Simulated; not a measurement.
# The potential across five layers of 1T-MgI₂

Five layers of 1T-MgI₂ between vacuum on both sides (PBE-D3(BJ), 12 × 12 k-points in the plane). The curve is the electrostatic potential energy of an electron, averaged over planes parallel to the surface; zero is the valence edge.

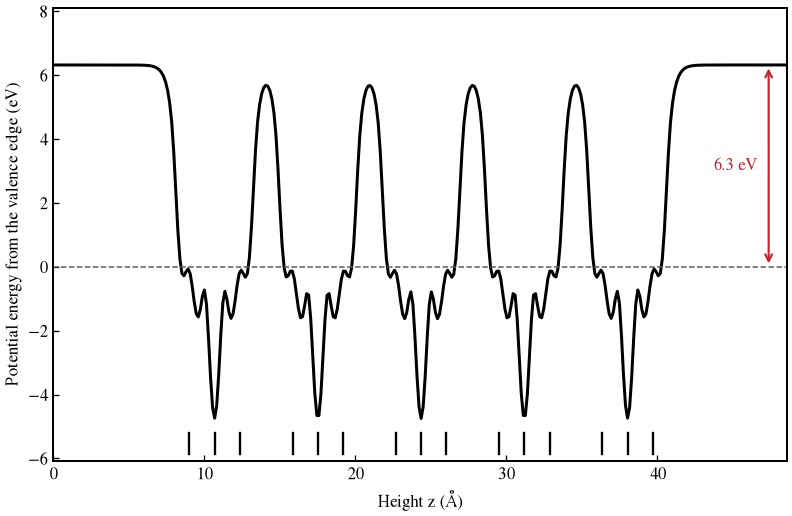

Away from the layers the potential is flat, and its height above the valence edge is the ionisation energy: 6.3 eV on both faces. The ticks at the foot mark the 15 atomic layers, 30.7 Å from the first to the last. Near the atoms the curve depends on how their cores are smoothed; only its flat parts count here. PBE puts the valence edge too high as a rule, so measured ionisation energies tend to be larger. The sheet is a model: the run doesn't tell whether it can be made.

Unless a measurement is named, the values are calculated.

The run (SCF, bands and DOS, PBE-D3(BJ), MgI2, 15 atoms, k-mesh 12×12×1, cutoff 420 eV) took 3.6 min on 4 threads of Arm Neoverse V1, shared host.
